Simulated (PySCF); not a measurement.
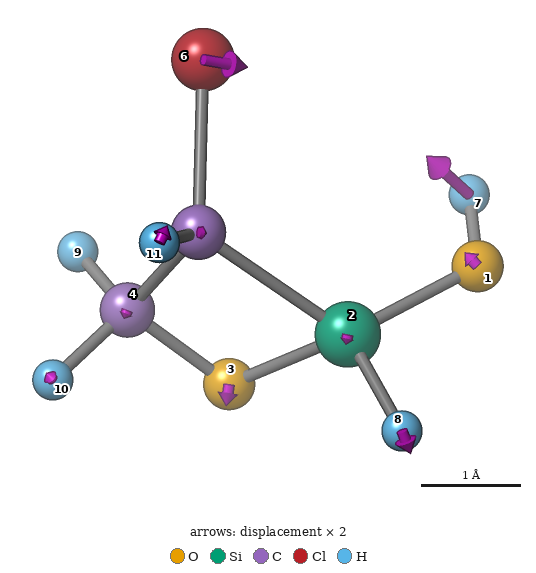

This is a relaxation of C$_{2}$H$_{5}$ClO$_{2}$Si. The starting structure is drawn; purple arrows show the displacements, 2 times their true length. The two geometries are superimposed by the best rigid fit.

The picture is a ball-and-stick view, seen face on.

The start comes from GFN2-xTB. Its atoms were then displaced at random by about 0.01 Å.

All numbers below come from PBE0-D3(BJ)/def2-SVP geometry optimisation, gas phase (PySCF). 

Atoms of which element are displaced furthest, and by how much?

Answer. Hydrogen: up to 0.38 Å, against 0.28 Å for chlorine.

Describe the change and its energy.

Answer. After 7 geometry steps the energy has fallen by 14.7 kJ/mol. The largest move after the best rigid fit is that of an H atom, 0.38 Å. Largest moves by element: H 0.38 Å, Cl 0.28 Å, O 0.12 Å, Si 0.06 Å, C 0.05 Å. Among the contacts that change: H–Si 1.439 → 1.479 Å, C–C 1.502 → 1.540 Å, C–O 1.396 → 1.434 Å, C–H 1.075 → 1.102 Å. Bond angles that change, for instance: O–Si–C 122.1° → 115.1°, Si–O–H 121.0° → 114.5°, Si–C–Cl 116.6° → 111.4°. Cost: 46 s on 1 thread of Arm Neoverse V1, on a shared host.
